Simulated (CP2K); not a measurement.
# A workflow on C2H4BP (SMILES C#CBP)

Wanted: energy and forces (PM6), then energy and gradient, then energy and forces, then energy and forces, then energy and gradient, then energy and forces of C2H4BP. 

The calculation is run with CP2K 2026.2.

### 1 The system as given

C2H4BP: 8 atoms, total charge 0, spin state singlet. As SMILES, `C#CBP`. The start is not the relaxed shape.

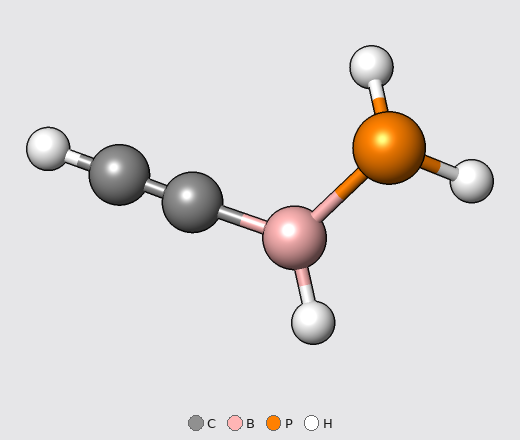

Viewed from a chosen angle; carbon grey, boron pink, phosphorus orange, hydrogen white.

### 2 Energy and forces at PM6 (run 1)

File molecule.xyz:

```xyz
8

C      0.281786     1.315869    -1.637883
C      0.159020     0.912050    -0.636930
B     -0.025000     0.322990     0.727590
P      0.343430    -1.490450     1.016100
H      0.402786     1.716009    -2.603033
H     -0.286780     1.009700     1.641560
H     -0.188470    -2.055810    -0.127500
H     -0.714060    -1.820110     1.842600
```

File mol.inp:

```
&GLOBAL
  PROJECT mol
  RUN_TYPE ENERGY_FORCE
  PRINT_LEVEL MEDIUM
&END GLOBAL
&FORCE_EVAL
  METHOD QUICKSTEP
  &DFT
    &QS
      METHOD PM6
      EPS_DEFAULT 1.0E-10
      &SE
        &COULOMB
          CUTOFF [angstrom] 50
          RC_RANGE [angstrom] 0
        &END COULOMB
        &EXCHANGE
          CUTOFF [angstrom] 50
          RC_RANGE [angstrom] 0
        &END EXCHANGE
      &END SE
    &END QS
    &POISSON
      PERIODIC NONE
      POISSON_SOLVER ANALYTIC
    &END POISSON
    &SCF
      SCF_GUESS ATOMIC
      EPS_SCF 1.0E-06
      MAX_SCF 100
      ADDED_MOS 2
      &DIAGONALIZATION
        ALGORITHM STANDARD
      &END DIAGONALIZATION
      &MIXING
        METHOD DIRECT_P_MIXING
        ALPHA 0.4
      &END MIXING
    &END SCF
    &PRINT
      &MOMENTS
        PERIODIC F
        REFERENCE COM
        MAX_MOMENT 1
      &END MOMENTS
      &MO ON
        ENERGIES T
        OCCUPATION_NUMBERS T
        NDIGITS 6
        &EACH
          QS_SCF 0
        &END EACH
        ADD_LAST NUMERIC
      &END MO
      &HIRSHFELD OFF
      &END HIRSHFELD
    &END PRINT
  &END DFT
  &SUBSYS
    &CELL
      ABC 13.1 15.8 16.4
      PERIODIC NONE
    &END CELL
    &TOPOLOGY
      COORD_FILE_NAME molecule.xyz
      COORD_FILE_FORMAT XYZ
      &CENTER_COORDINATES
      &END CENTER_COORDINATES
    &END TOPOLOGY
  &END SUBSYS
  &PRINT
    &FORCES ON
    &END FORCES
  &END PRINT
&END FORCE_EVAL
```

Command:

```console
OMP_NUM_THREADS=1 cp2k.psmp mol.inp > mol.out
```

What it wrote:

```text
CP2K| version string:                                       CP2K version 2026.2
 CP2K| Input file name                                                   mol.inp

[... 185 lines left out ...]
  *** SCF run converged in    16 steps ***
[... 9 lines left out ...]
  Heat of formation [kcal/mol]:                               106.31581652850885
[... 24 lines left out ...]
 SE_DIPOLE| Moment [a.u.]           0.60541941       0.15902139       0.17405559
[... 1 line left out ...]
 SE_DIPOLE| Derivative [a.u.]       0.00000000       0.00000000       0.00000000
[... 43 lines left out ...]
 -------------------------------------------------------------------------------
```

Run time: 0.4 s. Hardware: 1 thread of Arm Neoverse N1, shared host; peak memory 0.14 GiB.

### 3 Energy and gradient at PM6 (run 2)

File molecule.xyz:

```xyz
8

C      0.288612     1.338322    -1.693537
C      0.159020     0.912050    -0.636930
B     -0.025000     0.322990     0.727590
P      0.343430    -1.490450     1.016100
H      0.409612     1.738462    -2.658687
H     -0.286780     1.009700     1.641560
H     -0.188470    -2.055810    -0.127500
H     -0.714060    -1.820110     1.842600
```

File calc.inp:

```
&GLOBAL
  PROJECT calc
  RUN_TYPE ENERGY_FORCE
  PRINT_LEVEL MEDIUM
&END GLOBAL

&FORCE_EVAL
  METHOD QUICKSTEP
  &DFT
    &QS
      METHOD PM6
      EPS_DEFAULT 1.0E-10
      &SE
        &COULOMB
          CUTOFF [angstrom] 50
          RC_RANGE [angstrom] 0
        &END COULOMB
        &EXCHANGE
          CUTOFF [angstrom] 50
          RC_RANGE [angstrom] 0
        &END EXCHANGE
      &END SE
    &END QS
    &POISSON
      PERIODIC NONE
      POISSON_SOLVER ANALYTIC
    &END POISSON
    &SCF
      SCF_GUESS ATOMIC
      EPS_SCF 1.0E-06
      MAX_SCF 100
      ADDED_MOS 2
      &DIAGONALIZATION
        ALGORITHM STANDARD
      &END DIAGONALIZATION
      &MIXING
        METHOD DIRECT_P_MIXING
        ALPHA 0.4
      &END MIXING
    &END SCF
    &PRINT
      &MOMENTS
        PERIODIC F
        REFERENCE COM
        MAX_MOMENT 1
      &END MOMENTS
      &MO ON
        ENERGIES T
        OCCUPATION_NUMBERS T
        NDIGITS 6
        &EACH
          QS_SCF 0
        &END EACH
        ADD_LAST NUMERIC
      &END MO
      &HIRSHFELD OFF
      &END HIRSHFELD
    &END PRINT
  &END DFT
  &SUBSYS
    &CELL
      ABC 13.1 15.8 16.5
      PERIODIC NONE
    &END CELL
    &TOPOLOGY
      COORD_FILE_NAME molecule.xyz
      COORD_FILE_FORMAT XYZ
      &CENTER_COORDINATES
      &END CENTER_COORDINATES
    &END TOPOLOGY
  &END SUBSYS
  &PRINT
    &FORCES ON
    &END FORCES
  &END PRINT
&END FORCE_EVAL
```

Command:

```console
OMP_NUM_THREADS=1 cp2k.psmp -i calc.inp -o calc.out
```

What it wrote:

```text
CP2K| version string:                                       CP2K version 2026.2
 CP2K| Input file name                                                  calc.inp

[... 185 lines left out ...]
  *** SCF run converged in    16 steps ***
[... 9 lines left out ...]
  Heat of formation [kcal/mol]:                                86.27019750635758
[... 24 lines left out ...]
 SE_DIPOLE| Moment [a.u.]           0.60407672       0.15211860       0.18596599
[... 1 line left out ...]
 SE_DIPOLE| Derivative [a.u.]       0.00000000       0.00000000       0.00000000
[... 43 lines left out ...]
 -------------------------------------------------------------------------------
```

It took 0.4 s on 1 thread of Arm Neoverse N1, shared host; peak memory 0.14 GiB.

### 4 Energy and forces at PM6 (run 3)

File molecule.xyz:

```xyz
8

C      0.295426     1.360738    -1.749100
C      0.159020     0.912050    -0.636930
B     -0.025000     0.322990     0.727590
P      0.343430    -1.490450     1.016100
H      0.416426     1.760878    -2.714250
H     -0.286780     1.009700     1.641560
H     -0.188470    -2.055810    -0.127500
H     -0.714060    -1.820110     1.842600
```

File molecule.inp:

```
&FORCE_EVAL
 METHOD QS
 &DFT
  CHARGE 0
  MULTIPLICITY 1
  &QS
   METHOD PM6
   EPS_DEFAULT 1.0E-10
   &SE
    &COULOMB
     CUTOFF [angstrom] 50
     RC_RANGE [angstrom] 0
    &END
    &EXCHANGE
     CUTOFF [angstrom] 50
     RC_RANGE [angstrom] 0
    &END
   &END
  &END
  &POISSON
   PERIODIC NONE
   POISSON_SOLVER ANALYTIC
  &END
  &SCF
   SCF_GUESS ATOMIC
   EPS_SCF 1.0E-06
   MAX_SCF 100
   ADDED_MOS 2
   &DIAGONALIZATION
    ALGORITHM STANDARD
   &END
   &MIXING
    METHOD DIRECT_P_MIXING
    ALPHA 0.4
   &END
  &END
  &PRINT
   &MOMENTS
    PERIODIC F
    REFERENCE COM
    MAX_MOMENT 1
   &END
   &MO ON
    ENERGIES T
    OCCUPATION_NUMBERS T
    NDIGITS 6
    &EACH
     QS_SCF 0
    &END
    ADD_LAST NUMERIC
   &END
   &HIRSHFELD OFF
   &END
  &END
 &END
 &SUBSYS
  &CELL
   ABC [angstrom] 13.1 15.8 16.6
   PERIODIC NONE
  &END
  &TOPOLOGY
   COORD_FILE_NAME molecule.xyz
   COORD_FILE_FORMAT XYZ
   &CENTER_COORDINATES
   &END
  &END
 &END
 &PRINT
  &FORCES ON
  &END
 &END
&END

&GLOBAL
 PROJECT molecule
 RUN_TYPE ENERGY_FORCE
 PRINT_LEVEL MEDIUM
&END
```

Command:

```console
OMP_NUM_THREADS=1 cp2k.psmp molecule.inp > molecule.out
```

What it wrote:

```text
CP2K| version string:                                       CP2K version 2026.2
 CP2K| Input file name                                              molecule.inp

[... 185 lines left out ...]
  *** SCF run converged in    16 steps ***
[... 9 lines left out ...]
  Heat of formation [kcal/mol]:                                80.49601362913856
[... 24 lines left out ...]
 SE_DIPOLE| Moment [a.u.]           0.60246130       0.14304291       0.20138943
[... 1 line left out ...]
 SE_DIPOLE| Derivative [a.u.]       0.00000000       0.00000000       0.00000000
[... 43 lines left out ...]
 -------------------------------------------------------------------------------
```

It took 0.4 s on 1 thread of Arm Neoverse N1, shared host; peak memory 0.14 GiB.

### 5 Energy and gradient at PM6 (run 4)

File molecule.xyz:

```xyz
8

C      0.302252     1.383191    -1.804754
C      0.159020     0.912050    -0.636930
B     -0.025000     0.322990     0.727590
P      0.343430    -1.490450     1.016100
H      0.423252     1.783331    -2.769904
H     -0.286780     1.009700     1.641560
H     -0.188470    -2.055810    -0.127500
H     -0.714060    -1.820110     1.842600
```

File mol.inp:

```
&GLOBAL
    PROJECT_NAME mol
    RUN_TYPE ENERGY_FORCE
    PRINT_LEVEL MEDIUM
&END GLOBAL
&FORCE_EVAL
    METHOD QS
    &DFT
        &QS
            METHOD PM6
            EPS_DEFAULT 1.0E-10
            &SE
                &COULOMB
                    CUTOFF [angstrom] 50
                    RC_RANGE [angstrom] 0
                &END COULOMB
                &EXCHANGE
                    CUTOFF [angstrom] 50
                    RC_RANGE [angstrom] 0
                &END EXCHANGE
            &END SE
        &END QS
        &POISSON
            PERIODIC NONE
            POISSON_SOLVER ANALYTIC
        &END POISSON
        ! SCF settings
        &SCF
            SCF_GUESS ATOMIC
            EPS_SCF 1.0E-06
            MAX_SCF 100
            ADDED_MOS 2
            &DIAGONALIZATION
                ALGORITHM STANDARD
            &END DIAGONALIZATION
            &MIXING
                METHOD DIRECT_P_MIXING
                ALPHA 0.4
            &END MIXING
        &END SCF
        &PRINT
            &MOMENTS
                PERIODIC F
                REFERENCE COM
                MAX_MOMENT 1
            &END MOMENTS
            &MO ON
                ENERGIES T
                OCCUPATION_NUMBERS T
                NDIGITS 6
                &EACH
                    QS_SCF 0
                &END EACH
                ADD_LAST NUMERIC
            &END MO
            &HIRSHFELD OFF
            &END HIRSHFELD
        &END PRINT
    &END DFT
    &SUBSYS
        ! vacuum box
        &CELL
            ABC 13.1 15.8 16.6
            PERIODIC NONE
        &END CELL
        &TOPOLOGY
            COORD_FILE_NAME molecule.xyz
            COORD_FILE_FORMAT XYZ
            &CENTER_COORDINATES
            &END CENTER_COORDINATES
        &END TOPOLOGY
    &END SUBSYS
    ! extra output
    &PRINT
        &FORCES ON
        &END FORCES
    &END PRINT
&END FORCE_EVAL
```

Command:

```console
OMP_NUM_THREADS=1 cp2k.psmp mol.inp > mol.out
```

What it wrote:

```text
CP2K| version string:                                       CP2K version 2026.2
 CP2K| Input file name                                                   mol.inp

[... 186 lines left out ...]
  *** SCF run converged in    17 steps ***
[... 9 lines left out ...]
  Heat of formation [kcal/mol]:                                85.06733796214040
[... 24 lines left out ...]
 SE_DIPOLE| Moment [a.u.]           0.60055733       0.13141129       0.22084800
[... 1 line left out ...]
 SE_DIPOLE| Derivative [a.u.]       0.00000000       0.00000000       0.00000000
[... 43 lines left out ...]
 -------------------------------------------------------------------------------
```

Wall time 0.4 s (1 thread of Arm Neoverse N1, shared host); peak memory 0.14 GiB.

### 6 Energy and gradient at PM6 (run 5)

File molecule.xyz:

```xyz
8

C      0.309067     1.405607    -1.860317
C      0.159020     0.912050    -0.636930
B     -0.025000     0.322990     0.727590
P      0.343430    -1.490450     1.016100
H      0.430067     1.805747    -2.825467
H     -0.286780     1.009700     1.641560
H     -0.188470    -2.055810    -0.127500
H     -0.714060    -1.820110     1.842600
```

File job.inp:

```
&GLOBAL
  PROJECT_NAME job
  RUN_TYPE ENERGY_FORCE
  PRINT_LEVEL MEDIUM
&END GLOBAL

&FORCE_EVAL
  METHOD Quickstep
  &DFT
    &QS
      METHOD PM6
      EPS_DEFAULT 1.0E-10
      &SE
        &COULOMB
          CUTOFF [angstrom] 50
          RC_RANGE [angstrom] 0
        &END COULOMB
        &EXCHANGE
          CUTOFF [angstrom] 50
          RC_RANGE [angstrom] 0
        &END EXCHANGE
      &END SE
    &END QS
    &POISSON
      PERIODIC NONE
      POISSON_SOLVER ANALYTIC
    &END POISSON
    # self-consistent field
    &SCF
      SCF_GUESS ATOMIC
      EPS_SCF 1.0E-06
      MAX_SCF 100
      ADDED_MOS 2
      &DIAGONALIZATION
        ALGORITHM STANDARD
      &END DIAGONALIZATION
      &MIXING
        METHOD DIRECT_P_MIXING
        ALPHA 0.4
      &END MIXING
    &END SCF
    # extra output
    &PRINT
      &MOMENTS
        PERIODIC F
        REFERENCE COM
        MAX_MOMENT 1
      &END MOMENTS
      &MO ON
        ENERGIES T
        OCCUPATION_NUMBERS T
        NDIGITS 6
        &EACH
          QS_SCF 0
        &END EACH
        ADD_LAST NUMERIC
      &END MO
      &HIRSHFELD OFF
      &END HIRSHFELD
    &END PRINT
  &END DFT
  # structure
  &SUBSYS
    # box in angstrom
    &CELL
      ABC 13.1 15.9 16.7
      PERIODIC NONE
    &END CELL
    &TOPOLOGY
      COORD_FILE_NAME molecule.xyz
      COORD_FILE_FORMAT XYZ
      &CENTER_COORDINATES
      &END CENTER_COORDINATES
    &END TOPOLOGY
  &END SUBSYS
  &PRINT
    &FORCES ON
    &END FORCES
  &END PRINT
&END FORCE_EVAL
```

Command:

```console
OMP_NUM_THREADS=1 cp2k.psmp job.inp > job.out
```

What it wrote:

```text
CP2K| version string:                                       CP2K version 2026.2
 CP2K| Input file name                                                   job.inp

[... 187 lines left out ...]
  *** SCF run converged in    18 steps ***
[... 9 lines left out ...]
  Heat of formation [kcal/mol]:                                96.99203107994265
[... 24 lines left out ...]
 SE_DIPOLE| Moment [a.u.]           0.59834918       0.11677983       0.24492733
[... 1 line left out ...]
 SE_DIPOLE| Derivative [a.u.]       0.00000000       0.00000000       0.00000000
[... 43 lines left out ...]
 -------------------------------------------------------------------------------
```

Wall time 0.4 s (1 thread of Arm Neoverse N1, shared host); peak memory 0.14 GiB.

### 7 Energy and forces at PM6 (run 6)

File molecule.xyz:

```xyz
8

C      0.322708     1.450475    -1.971534
C      0.159020     0.912050    -0.636930
B     -0.025000     0.322990     0.727590
P      0.343430    -1.490450     1.016100
H      0.443708     1.850615    -2.936684
H     -0.286780     1.009700     1.641560
H     -0.188470    -2.055810    -0.127500
H     -0.714060    -1.820110     1.842600
```

calc.inp: that of step 3 with these lines changed.

```diff
@@ -1,3 +1,3 @@
 &GLOBAL
-  PROJECT calc
+  PROJECT_NAME calc
   RUN_TYPE ENERGY_FORCE
@@ -5,6 +5,8 @@
 &END GLOBAL
-
 &FORCE_EVAL
-  METHOD QUICKSTEP
+  METHOD Quickstep
   &DFT
+    CHARGE 0
+    MULTIPLICITY 1
+    ! Quickstep
     &QS
@@ -23,2 +25,3 @@
     &END QS
+    ! no periodic images
     &POISSON
@@ -59,5 +62,7 @@
   &END DFT
+  ! structure
   &SUBSYS
+    ! box in angstrom
     &CELL
-      ABC 13.1 15.8 16.5
+      ABC [angstrom] 13.2 15.9 16.8
       PERIODIC NONE
```

Command:

```console
OMP_NUM_THREADS=1 cp2k.psmp calc.inp > calc.out
```

What it wrote:

```text
CP2K| version string:                                       CP2K version 2026.2
 CP2K| Input file name                                                  calc.inp

[... 187 lines left out ...]
  *** SCF run converged in    18 steps ***
[... 9 lines left out ...]
  Heat of formation [kcal/mol]:                               134.34638840529024
[... 24 lines left out ...]
 SE_DIPOLE| Moment [a.u.]           0.59286945       0.07544453       0.31103459
[... 1 line left out ...]
 SE_DIPOLE| Derivative [a.u.]       0.00000000       0.00000000       0.00000000
[... 43 lines left out ...]
 -------------------------------------------------------------------------------
```

It took 0.42 s on 1 thread of Arm Neoverse N1, shared host; peak memory 0.14 GiB.

### 8 Outcome

```
                            quantity           value
            run 1, PM6: total energy    -18.11761 Eh
           run 1, PM6: dipole moment          1.65 D
             run 1, PM6: HOMO energy        -9.82 eV
             run 1, PM6: LUMO energy        -0.79 eV
           run 1, PM6: HOMO–LUMO gap         9.03 eV
       run 1, PM6: heat of formation  106.3 kcal/mol
run 1, PM6: largest force on an atom     20.660 eV/Å
            run 2, PM6: total energy    -18.14956 Eh
             run 2, PM6: HOMO energy        -9.78 eV
             run 2, PM6: LUMO energy        -0.83 eV
           run 2, PM6: HOMO–LUMO gap         8.95 eV
       run 2, PM6: heat of formation   86.3 kcal/mol
run 2, PM6: largest force on an atom      8.981 eV/Å
            run 3, PM6: total energy    -18.15876 Eh
           run 3, PM6: dipole moment          1.66 D
             run 3, PM6: HOMO energy        -9.73 eV
             run 3, PM6: LUMO energy        -0.88 eV
           run 3, PM6: HOMO–LUMO gap         8.85 eV
       run 3, PM6: heat of formation   80.5 kcal/mol
run 3, PM6: largest force on an atom      2.894 eV/Å
            run 4, PM6: total energy    -18.15147 Eh
             run 4, PM6: HOMO energy        -9.66 eV
             run 4, PM6: LUMO energy        -0.93 eV
           run 4, PM6: HOMO–LUMO gap         8.73 eV
       run 4, PM6: heat of formation   85.1 kcal/mol
run 4, PM6: largest force on an atom      5.927 eV/Å
```

In words: Mulliken charges (run 2, PM6) run from -0.19 on C1 to +0.19 on H5. Mulliken charges (run 3, PM6) run from -0.19 on C1 to +0.19 on H5. Mulliken charges (run 5, PM6) run from -0.19 on C1 to +0.19 on H5.
